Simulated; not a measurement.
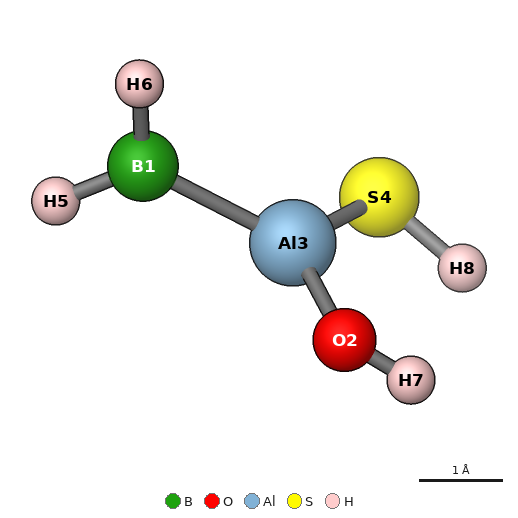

The atoms are numbered. Computed geometry: PBE0-D4/def2-TZVP optimisation. No frequency run is at hand to confirm it as a minimum.

List the bonds and their lengths.

| bond | length (Å) |
| --- | --- |
| B1–Al3 | 2.117 |
| B1–H5 | 1.198 |
| B1–H6 | 1.198 |
| O2–Al3 | 1.696 |
| O2–H7 | 0.955 |
| Al3–S4 | 2.199 |
| S4–H8 | 1.344 |

The PBE0-D4/def2-TZVP run behind this (8 atoms in its input) took 2.1 min on 2 threads of Arm Neoverse V2. The host was shared with other jobs. The program was a development build.
